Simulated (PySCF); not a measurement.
## Geometry relaxation, with input and output: Si2H5F

The run: geometry relaxation of Si2H5F. Method and program: RKS PBE0-D4/def2-TZVP, density fitting (PySCF 2.14.0).

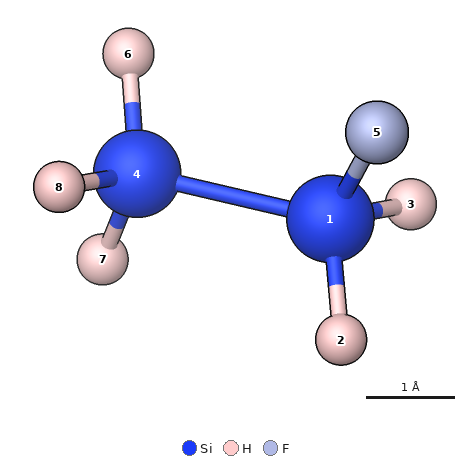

**Figure 1.** The structure as given in the input (ball-and-stick view, seen at a tilt; atoms are numbered from 1 in the order of the input).

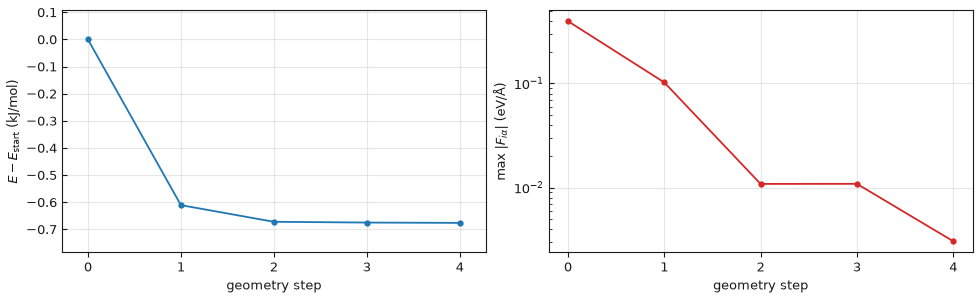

**Figure 2.** Progress of the relaxation, step by step (the first geometry is step 0 here and step 1 in the log).

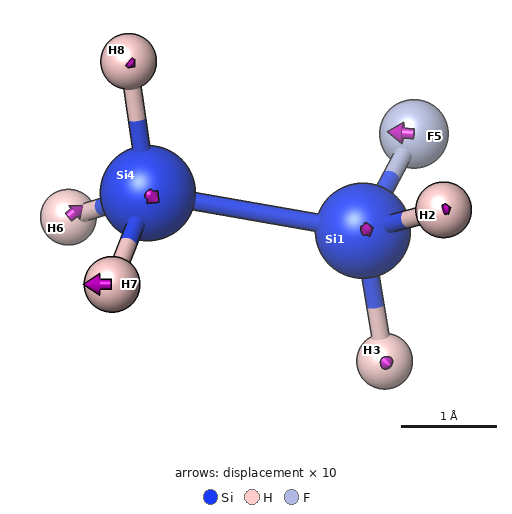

**Figure 3.** The starting structure with the displacements as pink arrows, magnified 10 times (ball-and-stick view, seen at a tilt). The two geometries are laid on each other by the best rigid fit. The energy falls by 0.68 kJ/mol in 4 geometry steps. Largest force component: 0.4 eV/Å at the start, 0.003 eV/Å at the end. The atom that moves furthest after the best rigid fit is H7 (0.031 Å). Largest moves by element: H 0.031 Å, F 0.030 Å, Si 0.018 Å. Among the contacts that change: Si1–F5 1.622 → 1.607 Å. Among the angles that change: Si1–Si4–H7 106.0° → 108.2°. (Atoms are counted from 1 in the order of the input.)

These pictures come from the run below.

The input
```python
import json, numpy as np
from pyscf import gto, scf, dft, mp, cc
EV, BOHR = 27.211386245988, 0.529177210903
mol = gto.M(atom="""
Si -0.923898 -0.532110 -0.716586
H -0.835151 -1.842816 -1.409670
H -2.352800 -0.185030 -0.508503
Si 0.276618 -0.532052 1.295403
F -0.322216 0.573304 -1.739575
H 0.152768 0.774857 1.988032
H -0.334232 -1.596389 2.139292
H 1.705049 -0.857245 1.054468
""", basis="def2-tzvp", charge=0, spin=0, max_memory=8670, verbose=0)
def mean_field(mol, dm=None):
    mf = dft.RKS(mol, xc="pbe0").density_fit()
    mf.conv_tol = 1e-9; mf.grids.level = 4
    mf.kernel(dm0=dm)
    if not mf.converged: mf = mf.newton().run(mf.mo_coeff, mf.mo_occ)
    assert mf.converged
    return mf
def d4(mol):
    from pyscf.dispersion.dftd4 import DFTD4Dispersion
    real = gto.M(atom=[(mol.atom_pure_symbol(i), mol.atom_coord(i)) for i in range(8)], unit='B', charge=mol.charge, spin=None, basis='def2-svp', verbose=0)
    r = DFTD4Dispersion(real, xc="pbe0", atm=True).get_dispersion(grad=True); return r["energy"], r["gradient"]
def energy_and_gradient(mol, dm=None):
    mf = mean_field(mol, dm); e, g = d4(mol)
    return mf, (mf.e_tot + e) * EV, (mf.nuc_grad_method().kernel()[:8] + g) * EV / BOHR
out = {}
# rational-function steps on a BFGS-updated Hessian; the first Hessian (eV/A^2) comes from GFN2-xTB
H = np.load("h0.npy"); x = mol.atom_coords(unit="A").ravel(); dm = old = None; trust = 0.2; steps = []
for it in range(90):
    mol.set_geom_(x.reshape(-1, 3), unit="A"); mf, e, g = energy_and_gradient(mol, dm); g = g.ravel(); dm = mf.make_rdm1()
    print(f"relax step {it + 1}: E = {e:.6f} eV, largest force component {abs(g).max():.4f} eV/A", flush=True); steps.append([e, x.reshape(-1, 3).tolist(), (-g).reshape(-1, 3).tolist()])
    if abs(g).max() < 0.008: out['converged'] = True; break
    if old is not None:
        s, z = x - old[0], g - old[1]
        if s @ z > 1e-8: H = H + np.outer(z, z) / (s @ z) - np.outer(H @ s, H @ s) / (s @ H @ s)
        trust = max(0.03, trust / 2) if e > old[2] + 1e-4 else min(0.35, trust * 1.3)
    w, V = np.linalg.eigh(H); w = np.maximum(abs(w), 0.08); f = V.T @ g; M = np.diag(np.append(w, 0.0)); M[-1, :-1] = M[:-1, -1] = f
    dx = V @ (-f / (w - np.linalg.eigvalsh(M)[0])); big = np.linalg.norm(dx.reshape(-1, 3), axis=1).max(); dx *= min(1, trust / big)
    old = (x, g, e); x = x + dx
out.update(energy=e, forces=steps[-1][2], positions=steps[-1][1], steps=steps)
out['s2'] = mf.spin_square()[0]; out['nelec'] = mol.nelec
print(f"Total energy {out['energy']:.6f} eV, <S^2> {out['s2']:.4f}")
json.dump(out, open("out.json", "w"), default=float)
```

Command:
```bash
OMP_NUM_THREADS=4 python run.py
```

Log
```
relax step 1: E = -18547.325424 eV, largest force component 0.3970 eV/A
relax step 2: E = -18547.331752 eV, largest force component 0.1024 eV/A
relax step 3: E = -18547.332388 eV, largest force component 0.0108 eV/A
relax step 4: E = -18547.332418 eV, largest force component 0.0109 eV/A
relax step 5: E = -18547.332430 eV, largest force component 0.0030 eV/A
Total energy -18547.332430 eV, <S^2> 0.0000
```

Trajectory as extended XYZ (Å, eV, eV/Å), 5 frames, from step=1 to step=5
```
8
Properties=species:S:1:pos:R:3:forces:R:3 step=1 energy=-18547.32542
Si   -0.9239   -0.5321   -0.7166    0.1761   0.3705  -0.3970
H    -0.8352   -1.8428   -1.4097   -0.0084  -0.0456   0.0453
H    -2.3528   -0.1850   -0.5085   -0.0230  -0.0314   0.0515
Si    0.2766   -0.5321    1.2954   -0.1175  -0.0824  -0.0747
F    -0.3222    0.5733   -1.7396   -0.1156  -0.2652   0.3016
H     0.1528    0.7749    1.9880    0.0273   0.0221   0.0163
H    -0.3342   -1.5964    2.1393    0.0358   0.0151   0.0390
H     1.7050   -0.8572    1.0545    0.0272   0.0180   0.0175
8
Properties=species:S:1:pos:R:3:forces:R:3 step=2 energy=-18547.33175
Si   -0.9193   -0.5207   -0.7352   -0.0383  -0.0861   0.1024
H    -0.8353   -1.8446   -1.4073    0.0034   0.0272  -0.0251
H    -2.3512   -0.1902   -0.5069    0.0138   0.0142  -0.0284
Si    0.2641   -0.5398    1.2847    0.0245   0.0167   0.0139
F    -0.3012    0.5833   -1.7208    0.0116   0.0421  -0.0612
H     0.1580    0.7722    1.9764   -0.0039  -0.0022  -0.0059
H    -0.3282   -1.5930    2.1533   -0.0061  -0.0091   0.0081
H     1.6990   -0.8544    1.0547   -0.0037  -0.0023  -0.0039
8
Properties=species:S:1:pos:R:3:forces:R:3 step=3 energy=-18547.33239
Si   -0.9172   -0.5224   -0.7323   -0.0055  -0.0050   0.0017
H    -0.8308   -1.8382   -1.4178   -0.0013  -0.0037  -0.0012
H    -2.3483   -0.1844   -0.5159   -0.0031  -0.0018   0.0004
Si    0.2653   -0.5417    1.2892    0.0046   0.0011   0.0067
F    -0.2985    0.5835   -1.7195    0.0088   0.0108  -0.0038
H     0.1591    0.7725    1.9762   -0.0009  -0.0025  -0.0036
H    -0.3287   -1.5930    2.1600    0.0013   0.0020   0.0007
H     1.6992   -0.8588    1.0572   -0.0026  -0.0005  -0.0010
8
Properties=species:S:1:pos:R:3:forces:R:3 step=4 energy=-18547.33242
Si   -0.9142   -0.5215   -0.7333    0.0079   0.0109  -0.0049
H    -0.8277   -1.8359   -1.4219    0.0009  -0.0003  -0.0012
H    -2.3458   -0.1833   -0.5204   -0.0005   0.0003  -0.0003
Si    0.2658   -0.5426    1.2902   -0.0041  -0.0033  -0.0012
F    -0.2902    0.5874   -1.7153   -0.0053  -0.0086   0.0070
H     0.1606    0.7731    1.9743    0.0009   0.0001  -0.0012
H    -0.3303   -1.5914    2.1626    0.0011   0.0011   0.0015
H     1.6989   -0.8626    1.0587    0.0003   0.0003   0.0000
8
Properties=species:S:1:pos:R:3:forces:R:3 step=5 energy=-18547.33243
Si   -0.9110   -0.5204   -0.7343    0.0009   0.0023  -0.0021
H    -0.8238   -1.8339   -1.4248    0.0009   0.0009   0.0002
H    -2.3431   -0.1822   -0.5235    0.0011   0.0000  -0.0001
Si    0.2661   -0.5432    1.2908   -0.0014  -0.0001  -0.0020
F    -0.2855    0.5895   -1.7137   -0.0016  -0.0030   0.0030
H     0.1632    0.7741    1.9721    0.0009   0.0001   0.0001
H    -0.3316   -1.5891    2.1653   -0.0005   0.0003  -0.0001
H     1.6988   -0.8659    1.0601    0.0006  -0.0001   0.0007
```

Results in brief

```json
{"quantity": "outcome", "value": "converged"}
{"quantity": "total energy", "value": "−18547.3324 eV"}
{"quantity": "largest force (length of the vector) at the end", "value": "0.005 eV/Å"}
{"quantity": "hardware", "value": "4 threads of Intel Xeon @ 2.50GHz, 180 GiB of memory available, shared host"}
{"quantity": "wall time", "value": "60 s (CPU time 3.3 min)"}
{"quantity": "peak memory", "value": "1.3 GiB"}
```
